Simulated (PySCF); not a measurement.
# C₆H₃N₃O₃Ru (+3): ligand-field states

Aim: compute the ligand-field states of C₆H₃N₃O₃Ru (+3).

Programs: PySCF 2.14.0, with routines of our own; each step states its level. All values are computed. Atoms count from 0.

## Step 1: The system as given

16 atoms, charge 3, states of the metal's open shell are computed; geometry from: model geometry, bond lengths from ionic radii.

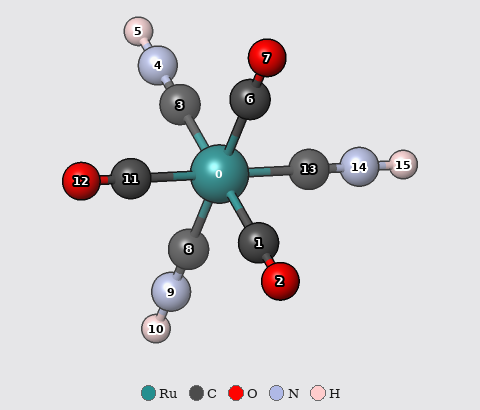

The starting geometry (ruthenium teal, carbon dark grey, oxygen red, nitrogen light blue, hydrogen pink); sticks join atoms by distance alone.

## Step 2: Ligand-field states: state-averaged CASSCF

Job settings and geometry (Å):

```
{"job": {"kind": "lf", "basis": {"metal": "x2c-TZVPall", "ligand": "x2c-SVPall"}, "nevpt": true}, "charge": 3, "metal": "Ru", "open_shell": "d5"}
Ru     0.000000     0.000000     0.000000
C      0.000000     0.000000     2.040000
O      0.000000     0.000000     3.180000
C      0.000000     0.000000    -2.060000
N      0.000000     0.000000    -3.220000
H      0.000000     0.000000    -4.230000
C      2.040000     0.000000     0.000000
O      3.180000     0.000000     0.000000
C     -2.060000     0.000000     0.000000
N     -3.220000     0.000000     0.000000
H     -4.230000     0.000000     0.000000
C      0.000000     2.040000     0.000000
O      0.000000     3.180000     0.000000
C     -0.000000    -2.060000     0.000000
N     -0.000000    -3.220000     0.000000
H     -0.000000    -4.230000     0.000000
```

With the program's defaults for keys left out, this is: state-averaged CASSCF of the metal d shell, SC-NEVPT2 on the averaged canonical orbitals, state-interaction spin-orbit coupling.

Run with:

```console
OMP_NUM_THREADS=1 python lf_run.py task.json out
```

The driver reads the jobs from task.json and runs them one after another.

What it wrote:

```text
basis functions 246, electrons 125, active (5e, 5o)
stage 1: DIIS on the effective Fock matrix, level shift 0.30
cycle   1  E = -5140.4028130240  dE = -5.140e+03  max|g| = 1.494e+00
cycle   2  E = -5141.7168807163  dE = -1.314e+00  max|g| = 1.067e+00
cycle   3  E = -5141.8285780584  dE = -1.117e-01  max|g| = 6.171e-01
cycle   4  E = -5143.1481604239  dE = -1.320e+00  max|g| = 1.247e-01
cycle   5  E = -5143.2002847607  dE = -5.212e-02  max|g| = 3.973e-02
cycle   6  E = -5143.2030593343  dE = -2.775e-03  max|g| = 1.540e-02
cycle   7  E = -5143.2036788965  dE = -6.196e-04  max|g| = 7.602e-03
cycle   8  E = -5143.2038543284  dE = -1.754e-04  max|g| = 2.610e-03
cycle   9  E = -5143.2038926166  dE = -3.829e-05  max|g| = 1.297e-03
cycle  10  E = -5143.2039004890  dE = -7.872e-06  max|g| = 6.358e-04
cycle  11  E = -5143.2039030661  dE = -2.577e-06  max|g| = 2.866e-04
...
cycle  32  E = -5143.2039035248  dE =  3.428e-09  max|g| = 4.919e-05
cycle  33  E = -5143.2039035193  dE =  5.485e-09  max|g| = 7.356e-05
cycle  34  E = -5143.2039035106  dE =  8.746e-09  max|g| = 8.141e-05
cycle  35  E = -5143.2039034970  dE =  1.353e-08  max|g| = 1.016e-04
cycle  36  E = -5143.2039034756  dE =  2.145e-08  max|g| = 1.296e-04
cycle  37  E = -5143.2039034417  dE =  3.393e-08  max|g| = 1.650e-04
cycle  38  E = -5143.2039033873  dE =  5.434e-08  max|g| = 2.104e-04
cycle  39  E = -5143.2039032945  dE =  9.277e-08  max|g| = 3.213e-04
cycle  40  E = -5143.2039031434  dE =  1.512e-07  max|g| = 4.154e-04
stage 2: quasi-Newton rotations from the point of smallest gradient
cycle  42  E = -5143.2039035355  dE = -7.312e-10  max|g| = 9.101e-06
converged average energy = -5143.2039035355

 mult deg   label        CASSCF/cm-1   NEVPT2/cm-1
   2   1   2A1                 0.0           0.0
   2   2   2E                 10.2          27.9
   4   2   4E              32841.6       41106.6
   4   1   4A2             32852.4       41107.9
   4   2   4E              38084.2       44827.3
   4   1   4A1             38092.5       44828.2
   2   1   2A2             40905.4       48037.7
   2   2   2E              40900.3       48039.3
   2   1   2A2             42459.2       49862.3
   2   3   2T2g            44544.3       51211.7
   2   2   2E              46262.7       52742.6
   2   2   2E              50391.7       54856.6
   2   1   2A1             50414.0       54876.9
   2   1   2A2             51052.0       56182.4
   2   2   2E              51066.4       56191.5
   2   1   2A1             54976.4       58813.2
   2   2   2E              63427.6       66803.1
   6   1   6A1             58168.8       75348.3
   4   1   4A1             74744.4       89126.3
   4   2   4E              76853.5       90544.2
   4   1   4A1             79806.5       93678.6
   4   2   4E              79831.7       93704.8
   4   2   4E              80947.8       94030.9
   2   1   2A1             83227.4       96311.3
   4   1   4A2             88199.5       98246.5
   2   3   2T2g            87050.3       99673.8
   2   2   2E              88418.9      100468.9
   4   2   4E              89615.7      101328.3
   4   1   4A2             89651.5      101357.4
   2   1   2A1             90863.1      102618.1
   2   2   2E              90880.8      102635.8
   2   1   2A2             91723.6      103195.6
   2   2   2E              91741.7      103211.5
   2   1   2A2             92988.9      103681.7
   2   2   2E              93149.2      103852.8
   2   1   2A2             93169.9      103869.0
   2   1   2A1             94558.5      104713.6
   2   2   2E              95016.5      105006.7
   2   2   2E              99588.5      109601.5
   2   1   2A2             99632.6      109640.1
   2   2   2E             103244.2      110787.5
   2   1   2A1            102816.0      111472.8
   2   2   2E             102838.9      111496.6
   2   1   2A2            113910.4      119231.8
   2   2   2E             113950.9      119267.4
   2   2   2E             117526.0      122049.3
   2   1   2A1            117566.8      122079.7
   4   1   4A2            127405.9      145060.8
   4   2   4E             127421.3      145074.0
   4   1   4A1            132760.0      148887.5
   4   2   4E             132772.5      148901.2
   2   1   2A2            135504.2      151784.8
   2   2   2E             135514.1      151794.7
   2   1   2A2            136938.9      153502.1
   2   2   2E             140258.7      155282.5
   2   1   2A1            140275.5      155293.0
   2   2   2E             141278.7      156550.2
   2   2   2E             144721.0      158626.1
   2   1   2A1            144744.0      158635.7
   2   2   2E             148334.3      160691.6

spin-orbit levels / cm-1
      0.00  x2  2E 0.66 2A1 0.34
   1553.25  x2  2A1 0.66 2E 0.34
   1568.16  x2  2E 1.00
  41816.20  x2  4E 0.55 4A2 0.42
  41816.41  x2  4E 0.74 4A2 0.23
  41953.25  x2  4E 0.67 4A2 0.33
  42242.31  x2  4E 0.89 4A2 0.10
  42245.16  x2  4A2 0.56 4E 0.43
  42478.51  x2  4E 0.66 4A2 0.33
  45694.31  x2  4E 0.66 4A1 0.33
  45756.49  x2  4E 0.60 4A1 0.37
  45756.82  x2  4E 0.69 4A1 0.28
  46010.33  x2  4E 0.93 4A1 0.05
  46011.07  x2  4A1 0.60 4E 0.37
  46147.18  x2  4E 0.65 4A1 0.33
  48800.09  x2  2A2 0.65 2E 0.32
  48803.93  x2  2E 0.97
  49529.58  x2  2E 0.66 2A2 0.33
  50938.05  x2  2A2 0.95 2T2g 0.03
  52113.38  x2  2T2g 0.96 2A2 0.03
  52471.05  x2  2T2g 0.98
  52471.12  x2  2T2g 0.98
  53886.20  x2  2E 0.99
  53887.96  x2  2E 0.99
  55555.51  x2  2E 0.95 2E 0.04
  55569.19  x2  2A1 0.63 2E 0.32
  56548.83  x2  2E 0.65 2A1 0.34
  57270.09  x2  2E 0.62 2A2 0.36
  57366.94  x2  2A2 0.60 2E 0.35
  57372.74  x2  2E 0.95 2E 0.04
```

Run time: 81 s. Hardware: 1 thread of Arm Neoverse V2, shared host; peak memory 0.72 GiB.

Warnings kept with the result: an active orbital is not mainly the metal shell; spin Hamiltonian not valid, low-lying orbital states.

An active orbital is only 73 % metal, under the run's own bar for a metal shell, so levels, ζ, ground spin and magnetism of this run may not be those of the metal's shell and are not read here.

## Step 3: Ligand-field states: state-averaged CASSCF (solvent dichloromethane) in dichloromethane

The job, as its differences from that of step 2:

```diff
@@ -1,2 +1,2 @@
-{"job": {"kind": "lf", "basis": {"metal": "x2c-TZVPall", "ligand": "x2c-SVPall"}, "nevpt": true}, "charge": 3, "metal": "Ru", "open_shell": "d5"}
+{"job": {"kind": "lf", "basis": {"metal": "x2c-TZVPall", "ligand": "x2c-SVPall"}, "nevpt": true, "solvent": "dichloromethane"}, "charge": 3, "metal": "Ru", "open_shell": "d5"}
 Ru     0.000000     0.000000     0.000000
```

Level: state-averaged CASSCF of the metal d shell, SC-NEVPT2 on the averaged canonical orbitals, state-interaction spin-orbit coupling.

What it wrote:

```text
basis functions 246, electrons 125, active (5e, 5o)
stage 1: DIIS on the effective Fock matrix, level shift 0.30
cycle   1  E = -5141.2756790374  dE = -5.141e+03  max|g| = 1.512e+00
cycle   2  E = -5141.8537578491  dE = -5.781e-01  max|g| = 1.160e+00
cycle   3  E = -5141.7438673613  dE =  1.099e-01  max|g| = 8.194e-01
cycle   4  E = -5143.7132838865  dE = -1.969e+00  max|g| = 1.601e-01
cycle   5  E = -5143.7621408771  dE = -4.886e-02  max|g| = 3.828e-02
cycle   6  E = -5143.7666240988  dE = -4.483e-03  max|g| = 1.635e-02
cycle   7  E = -5143.7675762876  dE = -9.522e-04  max|g| = 7.404e-03
cycle   8  E = -5143.7678730583  dE = -2.968e-04  max|g| = 3.282e-03
cycle   9  E = -5143.7679330781  dE = -6.002e-05  max|g| = 1.747e-03
cycle  10  E = -5143.7679470838  dE = -1.401e-05  max|g| = 7.058e-04
cycle  11  E = -5143.7679505201  dE = -3.436e-06  max|g| = 4.893e-04
cycle  12  E = -5143.7679514500  dE = -9.299e-07  max|g| = 2.919e-04
cycle  13  E = -5143.7679517407  dE = -2.907e-07  max|g| = 1.983e-04
cycle  14  E = -5143.7679518718  dE = -1.311e-07  max|g| = 1.304e-04
cycle  15  E = -5143.7679519216  dE = -4.975e-08  max|g| = 8.008e-05
cycle  16  E = -5143.7679519381  dE = -1.649e-08  max|g| = 4.361e-05
cycle  17  E = -5143.7679519456  dE = -7.546e-09  max|g| = 2.614e-05
cycle  18  E = -5143.7679519484  dE = -2.776e-09  max|g| = 1.654e-05
cycle  19  E = -5143.7679519496  dE = -1.197e-09  max|g| = 1.055e-05
cycle  20  E = -5143.7679519499  dE = -3.301e-10  max|g| = 6.438e-06
converged average energy = -5143.7679519499

 mult deg   label        CASSCF/cm-1   NEVPT2/cm-1
   2   1   2A1                 0.0           0.0
   2   2   2E                 16.8          36.6
   4   2   4E              32783.5       41109.0
   4   1   4A2             32796.9       41112.0
   4   2   4E              38040.1       44848.3
   4   1   4A1             38051.6       44853.0
   2   1   2A2             40880.4       48083.2
   2   2   2E              40874.6       48085.3
   2   1   2A2             42441.7       49902.9
   2   3   2T2g            44525.3       51259.3
   2   2   2E              46255.3       52795.3
   2   2   2E              50385.7       54920.9
   2   1   2A1             50416.8       54950.2
   2   1   2A2             51043.8       56245.7
   2   2   2E              51064.3       56261.0
   2   1   2A1             54990.8       58893.9
   2   2   2E              63460.0       66918.1
   6   1   6A1             58038.5       75314.2
   4   1   4A1             74673.0       89167.6
   4   2   4E              76783.9       90580.2
   4   1   4A1             79745.8       93720.9
   4   2   4E              79780.8       93756.2
   4   2   4E              80887.4       94077.8
   2   1   2A1             83188.2       96394.3
   4   1   4A2             88158.4       98313.3
   2   3   2T2g            87021.8       99749.3
   2   2   2E              88391.2      100556.2
   4   2   4E              89586.6      101417.8
   4   1   4A2             89635.0      101453.9
   2   1   2A1             90840.1      102703.8
   2   2   2E              90864.8      102727.8
   2   1   2A2             91703.0      103278.6
   2   2   2E              91726.8      103299.4
   2   1   2A2             92965.6      103768.6
   2   2   2E              93131.0      103938.9
   2   1   2A2             93159.9      103961.4
   2   1   2A1             94539.3      104804.1
   2   2   2E              95002.5      105099.5
   2   2   2E              99593.0      109730.3
   2   1   2A2             99652.1      109782.0
   2   2   2E             103250.2      110907.3
   2   1   2A1            102823.2      111594.2
   2   2   2E             102854.1      111625.6
   2   1   2A2            113938.5      119383.7
   2   2   2E             113995.2      119432.1
   2   2   2E             117570.2      122224.2
   2   1   2A1            117626.3      122263.9
   4   1   4A2            127354.4      145144.1
   4   2   4E             127377.8      145162.5
   4   1   4A1            132725.4      148991.5
   4   2   4E             132743.1      149006.8
   2   1   2A2            135486.7      151911.5
   2   2   2E             135502.1      151924.6
   2   1   2A2            136931.8      153627.6
   2   2   2E             140254.0      155420.2
   2   1   2A1            140278.7      155437.0
   2   2   2E             141285.5      156693.0
   2   2   2E             144725.3      158776.6
   2   1   2A1            144756.3      158794.1
   2   2   2E             148353.0      160861.1

spin-orbit levels / cm-1
      0.00  x2  2E 0.65 2A1 0.34
   1553.55  x2  2A1 0.65 2E 0.34
   1572.84  x2  2E 1.00
  41815.28  x4  4E 0.65 4A2 0.32
  41952.03  x2  4E 0.67 4A2 0.32
  42240.83  x2  4E 0.89 4A2 0.10
  42245.22  x2  4A2 0.56 4E 0.42
  42477.96  x2  4E 0.66 4A2 0.34
  45712.46  x2  4E 0.67 4A1 0.32
  45774.60  x2  4E 0.60 4A1 0.36
  45774.75  x2  4E 0.69 4A1 0.28
  46027.50  x2  4E 0.93 4A1 0.04
  46030.52  x2  4A1 0.61 4E 0.37
  46165.73  x2  4E 0.64 4A1 0.33
  48840.80  x2  2A2 0.65 2E 0.32
  48845.94  x2  2E 0.97
  49571.81  x2  2E 0.66 2A2 0.33
  50974.85  x2  2A2 0.95 2T2g 0.03
  52156.69  x2  2T2g 0.96 2A2 0.03
  52514.53  x2  2T2g 0.98
  52514.94  x2  2T2g 0.98
  53934.59  x2  2E 0.99
  53936.95  x2  2E 0.99
  55615.20  x2  2E 0.95 2E 0.04
  55634.91  x2  2A1 0.62 2E 0.33
  56612.62  x2  2E 0.65 2A1 0.34
  57333.53  x2  2E 0.60 2A2 0.39
  57428.61  x2  2A2 0.57 2E 0.38
  57438.20  x2  2E 0.95 2E 0.04
```

Wall time 54 s (1 thread of Arm Neoverse V2, shared host); peak memory 0.81 GiB.

Warnings kept with the result: an active orbital is not mainly the metal shell; spin Hamiltonian not valid, low-lying orbital states.

An active orbital is only 73 % metal, under the run's own bar for a metal shell, so levels, ζ, ground spin and magnetism of this run may not be those of the metal's shell and are not read here.

## Step 4: Ligand-field states: state-averaged CASSCF (stretch 1.3)

Job settings and geometry (Å):

```
{"job": {"kind": "lf", "basis": {"metal": "x2c-TZVPall", "ligand": "x2c-SVPall"}, "nevpt": true, "max_cycle": 92}, "charge": 3, "metal": "Ru", "open_shell": "d5"}
Ru     0.000000     0.000000     0.000000
C      0.000000     0.000000     2.652000
O      0.000000     0.000000     4.134000
C      0.000000     0.000000    -2.678000
N      0.000000     0.000000    -4.186000
H      0.000000     0.000000    -5.499000
C      2.652000     0.000000     0.000000
O      4.134000     0.000000     0.000000
C     -2.678000     0.000000     0.000000
N     -4.186000     0.000000     0.000000
H     -5.499000     0.000000     0.000000
C      0.000000     2.652000     0.000000
O      0.000000     4.134000     0.000000
C     -0.000000    -2.678000     0.000000
N     -0.000000    -4.186000     0.000000
H     -0.000000    -5.499000     0.000000
```

Level: state-averaged CASSCF of the metal d shell, SC-NEVPT2 on the averaged canonical orbitals, state-interaction spin-orbit coupling.

What it wrote:

```text
basis functions 246, electrons 125, active (5e, 5o)
stage 1: DIIS on the effective Fock matrix, level shift 0.30
cycle   1  E = -5140.6105525694  dE = -5.141e+03  max|g| = 1.378e+00
cycle   2  E = -5141.6079540751  dE = -9.974e-01  max|g| = 3.806e-01
cycle   3  E = -5141.9432341662  dE = -3.353e-01  max|g| = 2.376e-01
cycle   4  E = -5141.8269914012  dE =  1.162e-01  max|g| = 2.990e-01
cycle   5  E = -5141.5095552742  dE =  3.174e-01  max|g| = 5.422e-01
cycle   6  E = -5140.9863259769  dE =  5.232e-01  max|g| = 7.067e-01
cycle   7  E = -5140.3277997705  dE =  6.585e-01  max|g| = 7.488e-01
cycle   8  E = -5140.3297205015  dE = -1.921e-03  max|g| = 7.016e-01
cycle   9  E = -5140.2028015149  dE =  1.269e-01  max|g| = 1.046e+00
cycle  10  E = -5140.2210349750  dE = -1.823e-02  max|g| = 1.025e+00
cycle  11  E = -5140.4350985109  dE = -2.141e-01  max|g| = 9.592e-01
cycle  12  E = -5140.7882836986  dE = -3.532e-01  max|g| = 8.746e-01
cycle  13  E = -5141.5801548201  dE = -7.919e-01  max|g| = 3.576e-01
cycle  14  E = -5141.7174800103  dE = -1.373e-01  max|g| = 1.880e-01
cycle  15  E = -5141.7752695460  dE = -5.779e-02  max|g| = 1.987e-01
stage 2: quasi-Newton rotations from the point of smallest gradient
cycle  17  E = -5141.8675786630  dE = -1.501e-01  max|g| = 7.826e-02
cycle  18  E = -5141.9419524919  dE = -7.437e-02  max|g| = 9.977e-02
cycle  20  E = -5141.9641330025  dE = -2.218e-02  max|g| = 1.354e-01
cycle  21  E = -5142.0125244891  dE = -4.839e-02  max|g| = 7.785e-02
cycle  22  E = -5142.0260705263  dE = -1.355e-02  max|g| = 5.171e-02
cycle  23  E = -5142.0314912955  dE = -5.421e-03  max|g| = 1.425e-02
cycle  25  E = -5142.0317694244  dE = -2.781e-04  max|g| = 2.516e-02
cycle  26  E = -5142.0324347892  dE = -6.654e-04  max|g| = 5.928e-03
cycle  27  E = -5142.0324786478  dE = -4.386e-05  max|g| = 5.861e-03
cycle  28  E = -5142.0325604389  dE = -8.179e-05  max|g| = 2.158e-03
cycle  29  E = -5142.0325948521  dE = -3.441e-05  max|g| = 2.342e-03
cycle  30  E = -5142.0326303039  dE = -3.545e-05  max|g| = 2.217e-03
cycle  31  E = -5142.0326637554  dE = -3.345e-05  max|g| = 1.643e-03
cycle  32  E = -5142.0327124435  dE = -4.869e-05  max|g| = 1.432e-03
cycle  33  E = -5142.0327396698  dE = -2.723e-05  max|g| = 1.243e-03
cycle  34  E = -5142.0327515674  dE = -1.190e-05  max|g| = 6.386e-04
cycle  35  E = -5142.0327534026  dE = -1.835e-06  max|g| = 1.187e-04
cycle  36  E = -5142.0327536069  dE = -2.042e-07  max|g| = 7.544e-05
cycle  37  E = -5142.0327536498  dE = -4.292e-08  max|g| = 5.412e-05
cycle  38  E = -5142.0327536695  dE = -1.970e-08  max|g| = 3.041e-05
cycle  39  E = -5142.0327536775  dE = -7.990e-09  max|g| = 2.635e-05
cycle  40  E = -5142.0327536816  dE = -4.136e-09  max|g| = 1.776e-05
cycle  41  E = -5142.0327536838  dE = -2.172e-09  max|g| = 9.235e-06
converged average energy = -5142.0327536838

 mult deg   label        CASSCF/cm-1   NEVPT2/cm-1
   6   1   6A1                 0.0           0.0
   2   1   2A1             19192.4        8187.5
   2   2   2E              19199.2        8203.1
   4   3   4T1g            14935.7        8542.7
   4   2   4E              19328.6       13086.4
   4   1   4A1             19348.9       13134.1
   2   2   2E              25334.1       18234.8
   2   1   2A2             25338.5       18246.1
   4   1   4A1             21767.8       18862.1
   2   1   2A2             26044.7       19181.3
   4   2   4E              22391.0       19391.7
   2   2   2E              27476.1       20571.8
   2   1   2A1             27481.3       20579.3
   4   1   4A1             26434.9       22216.1
   4   2   4E              26465.0       22259.8
   2   2   2E              29174.6       22497.7
   4   2   4E              27600.9       23369.0
   2   1   2A2             33226.5       25255.0
   2   2   2E              33250.0       25297.2
   2   1   2A1             31506.3       27707.8
   2   2   2E              35825.5       28035.5
   2   1   2A1             35844.9       28094.1
   4   1   4A2             35536.3       28759.9
   2   3   2T2g            33964.7       29001.2
   2   2   2E              34244.3       29114.7
   2   1   2A1             38031.4       30045.1
   4   2   4E              33248.9       31120.2
   4   1   4A2             33272.0       31167.6
   2   2   2E              39130.8       33022.0
   2   1   2A1             40731.6       34032.2
   2   1   2A2             39426.6       34218.2
   2   2   2E              39439.9       34229.3
   2   3   2T2g            40780.7       34599.2
   2   2   2E              41173.9       35308.0
   2   1   2A2             41212.4       35351.7
   4   1   4A2             40553.0       35862.6
   4   2   4E              40582.7       35964.4
   2   1   2A1             45918.9       37159.4
   4   1   4A1             43644.5       40212.3
   4   2   4E              43672.1       40284.9
   2   2   2E              45591.8       40363.3
   2   2   2E              46476.5       42168.9
   2   1   2A2             46499.0       42353.6
   2   1   2A1             46425.9       42482.3
   2   2   2E              46428.9       42506.8
   2   1   2A2             47299.5       43332.6
   2   2   2E              47326.8       43511.1
   2   1   2A2             48691.8       45058.4
   2   2   2E              57895.2       47200.1
   2   2   2E              56233.4       48845.5
   2   2   2E              56920.5       49214.3
   2   1   2A1             56930.8       49256.7
   2   1   2A2             60579.2       51315.3
   2   2   2E              60607.9       51372.2
   2   2   2E              54706.9       52429.5
   2   1   2A1             54764.9       52511.3
   2   1   2A1             62814.4       54383.2
   2   2   2E              62854.1       54424.3
   2   1   2A1             64709.8       57150.9
   2   2   2E              73036.8       59743.4

spin-orbit levels / cm-1
      0.00  x2  6A1 0.97
      7.58  x2  6A1 0.97
      7.65  x2  6A1 0.97
   6121.04  x2  2E 0.47 4T1g 0.26 2A1 0.24
   7793.73  x2  4T1g 0.51 2A1 0.31 2E 0.16
   7795.66  x2  4T1g 0.51 2E 0.46
   8741.24  x2  4T1g 0.97
   8743.36  x2  4T1g 0.97
   9008.63  x2  4T1g 0.99
   9771.08  x2  4T1g 0.63 2A1 0.29
   9778.95  x2  4T1g 0.50 2E 0.31 2A1 0.12
   9782.31  x2  2E 0.48 4T1g 0.44 4A1 0.03
  13123.97  x2  4E 0.71 4A1 0.23
  13292.72  x2  4E 0.84 4A1 0.09
  13306.19  x2  4E 0.63 4A1 0.31
  13352.84  x2  4E 0.65 4A1 0.32
  13422.28  x2  4E 0.65 4A1 0.32
  13437.61  x2  4A1 0.63 4E 0.33
  17425.30  x2  2E 0.67 4A1 0.20 4E 0.08
  17427.05  x2  2A2 0.45 2E 0.23 4A1 0.20
  18386.45  x2  2E 0.44 4E 0.30 2A2 0.22
  18986.21  x2  4E 0.61 2E 0.15 2A2 0.14
  19230.95  x2  4A1 0.50 4E 0.39 2E 0.08
  19232.99  x2  4A1 0.50 4E 0.40 2A1 0.05
  19368.23  x2  2A2 0.76 4E 0.14 4E 0.03
  19861.82  x2  4E 0.37 2E 0.28 4A1 0.27
  19864.24  x2  4E 0.37 4A1 0.28 2A2 0.19
  20169.96  x2  4E 0.68 2E 0.21 2A2 0.11
  21073.39  x2  2E 0.79 4E 0.13 4E 0.04
  21074.81  x2  2A1 0.52 2E 0.27 4E 0.13
```

It took 77 s on 1 thread of Arm Neoverse V2, shared host; peak memory 0.8 GiB.

It converged, yet the result is unsound: all coordinates were scaled by 1.3.

## Step 5: Outcome

```
           quantity                               value
ligand-field states       no level gives a usable value
               runs  0 failed, 1 ended on unsound input
```

In words: Steps 2, 3 are set aside: its active space failed the test for the metal's shell.
